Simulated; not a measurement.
C5H6ClN (SMILES Cn1ccc(Cl)c1)

```xyz
13

C    -1.1505   -1.6681   -0.1917
C     1.2438   -1.8256    0.5276
C     2.2302   -0.9490    0.9483
C     1.6576    0.3484    0.8785
C     0.3548    0.2315    0.4221
Cl    2.4480    1.8317    1.2744
N     0.1204   -1.1060    0.2067
H    -1.8476   -1.7423    0.6599
H    -0.9894   -2.6734   -0.6039
H    -1.6110   -1.0443   -0.9717
H     1.2559   -2.9103    0.4286
H     3.2428   -1.1987    1.2575
H    -0.4037    0.9887    0.2360
```

Geometry: r2SCAN-D4/def2-SVP.

All numbers below come from an electronic-structure code, isolated molecule in a Gaussian basis; Kohn-Sham density functional theory, functional PBE0.

**What will maps of the electron density and electron localisation function show?**

C–N (1.37 Å): ρ is about 2.3 e/Å³ halfway; the ELF peaks at about 0.90 between the atoms: localised, covalent bonding.
C–C (1.39 Å): ρ at the midpoint is about 2.1 e/Å³; the ELF peaks at about 0.95 between the atoms, as expected for a covalent bond.
C–Cl (1.73 Å): ρ at the midpoint is about 1.4 e/Å³; the ELF peaks at about 0.90 between the atoms, as expected for localised, covalent bonding.
C–H (1.09 Å): the density is about 2 e/Å³ at the midpoint; the ELF climbs to about 1 towards the hydrogen, as it does in any bond to H (an ordinary covalent bond to hydrogen).

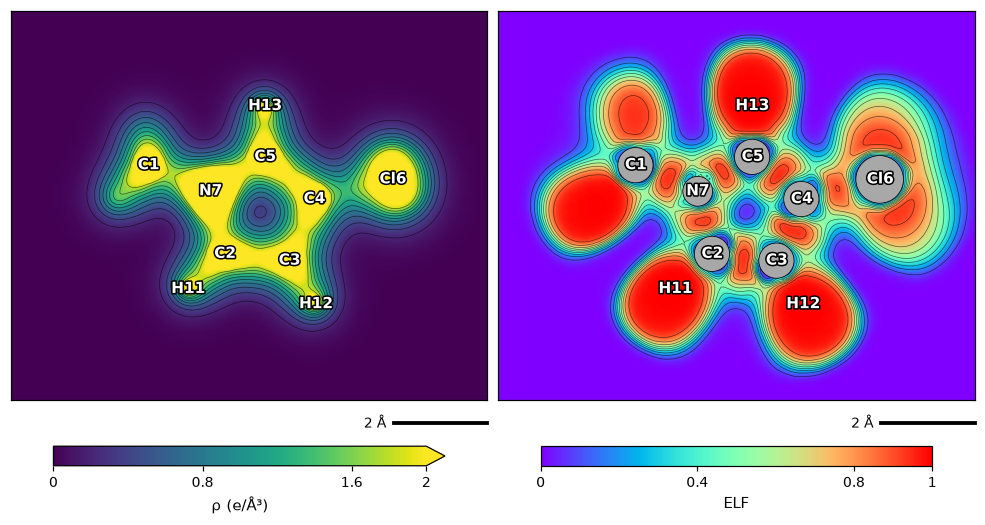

Computed electron density and electron localisation function on the plane of atoms N7, C2 and H11, in this order. Grey discs cover the atomic cores in the ELF map. 

Timing: the run behind this (13 atoms in its input) took 4.8 s (wall time) on 4 threads of Arm Neoverse V1. Command: `dft run input.yaml --threads 4 --pin off --max-ram 7830MiB --events-out events.jsonl --progress --plain --runs-dir runs`. The host was shared, and the program was a development build.
